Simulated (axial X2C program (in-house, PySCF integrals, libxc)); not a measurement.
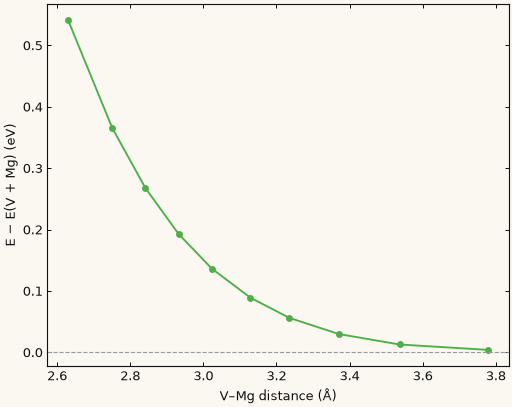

**Figure 1.** Energy at 10 bond lengths, for one set of occupations held fixed; the line joins the points. The lowest point is at 3.78 Å, the end of the range, so no minimum is bracketed. The whole curve lies above V + Mg, so the molecule isn't bound against them at this level.

**Run report: VMg, relativistic diatomic calculation**

- system: VMg, single determinant with Ω = 5/2.
- method: HF, two-component X2C with atomic mean-field Coulomb and Gaunt terms, V dyall-cv3z, Mg dyall-cv3z (cores contracted) (axial X2C program (in-house, PySCF integrals, libxc))

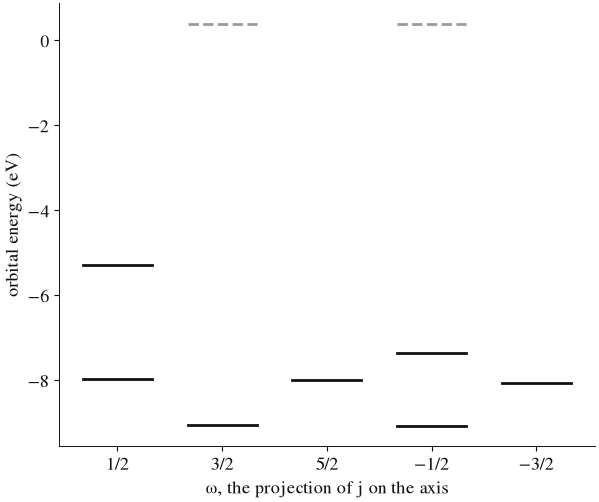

**Figure 2.** Orbital energies near the frontier at 3.02 Å, filled (solid) and empty (dashed). The highest filled spinor (1/2; 44 % V s, 34 % Mg p) lies at −5.28 eV, the lowest empty one (−1/2; 58 % V p, 41 % Mg p) at 0.39 eV.

These pictures come from the run below.

### Input file
```
{"zs": [23, 12], "q": 0, "bas": ["dyall-cv3z", "dyall-cv3z"], "levels": ["PBE0", "HF", "TPSSh"], "cc": true, "r0": 2.73, "thr": -2.0, "nmax": 90, "npts": 10, "nst": 2, "ntry": 6}
```

The line is the task of a batch: nuclear charges, charge, bases, the levels to run, a first guess of the distance and further settings. This report covers HF with spin-orbit coupling. The log is that of the reference distance 3.023 Å.

The run was one of a batch that the task file lists, launched with:
```bash
python <driver script> task.json out
```

### Output
```
two-component X2C + atomic mean field  HF
basis functions 200  fitting functions 948  grid points 5083
iter        total energy     max residual
   1      -1147.799756546     2.02e-01
   2      -1147.819709181     7.06e-03
   3      -1147.821677846     1.13e-02
   4      -1147.821951964     3.30e-03
   5      -1147.822039115     1.32e-03
   6      -1147.822101274     2.97e-03
   7      -1147.822161602     2.01e-03
   8      -1147.822183493     4.12e-04
   9      -1147.822190550     3.22e-04
  10      -1147.822191988     2.34e-04
  11      -1147.822192343     5.53e-05
  12      -1147.822192442     3.70e-05
  13      -1147.822192473     3.21e-05
  14      -1147.822192480     7.08e-06
  15      -1147.822192482     3.33e-06
  16      -1147.822192482     3.52e-06
  17      -1147.822192482     9.70e-07
converged
one-electron -1680.92370517  Coulomb 545.86567988  exact exchange -60.83230153  xc functional 0.00000000  nuclear repulsion 48.31389686  atomic mean-field constant -0.24576253
correlated 7  virtual 325  natural virtual 90  E(MP2) -0.096143894  MP2 remainder -0.003351509
iter   CCSD correlation   residual
   1     -0.105061960   1.32e-01
   2     -0.112274302   6.79e-02
   3     -0.113286832   2.62e-02
   4     -0.113774508   1.51e-02
   5     -0.114023452   7.41e-03
   6     -0.114060652   3.85e-03
   7     -0.114082447   2.09e-03
   8     -0.114102521   1.07e-03
   9     -0.114104470   5.48e-04
  10     -0.114106813   2.65e-04
  11     -0.114104815   1.23e-04
  12     -0.114104628   7.02e-05
  13     -0.114104538   4.13e-05
  14     -0.114104646   2.27e-05
  15     -0.114104693   1.22e-05
  16     -0.114104662   6.53e-06
  17     -0.114104618   3.79e-06
  18     -0.114104583   2.47e-06
  19     -0.114104555   1.63e-06
  20     -0.114104544   9.33e-07
(T) -0.004620509046961513  T1 0.0580  D1 0.1052  max T2 0.100
```

### The points of the curve

| R (Å) | E (hartree) | dipole (D; origin at the first atom, positive when the second is positive) | highest filled (eV) | lowest empty (eV) |
| --- | --- | --- | --- | --- |
| 2.630 | −1147.807326 | −0.08 | −5.13 | 0.35 |
| 2.751 | −1147.813785 | −0.10 | −5.18 | 0.36 |
| 2.842 | −1147.817378 | −0.06 | −5.21 | 0.37 |
| 2.932 | −1147.820124 | −0.01 | −5.25 | 0.39 |
| 3.023 | −1147.822192 | 0.06 | −5.28 | 0.39 |
| 3.129 | −1147.823938 | 0.14 | −5.32 | 0.40 |
| 3.235 | −1147.825138 | 0.21 | −5.36 | 0.41 |
| 3.371 | −1147.826112 | 0.29 | −5.41 | 0.42 |
| 3.537 | −1147.826737 | 0.36 | −5.46 | 0.44 |
| 3.779 | −1147.827060 | 0.39 | −5.54 | 0.45 |

### Summary

| quantity | value |
| --- | --- |
| outcome | converged |
| hardware | 1 thread of Arm Neoverse V1, 24 GiB of memory available, shared host |
| wall time | 7.4 s |
| peak memory | 0.51 GiB |

### Notes

Hartree–Fock lacks correlation, so it usually binds too weakly.
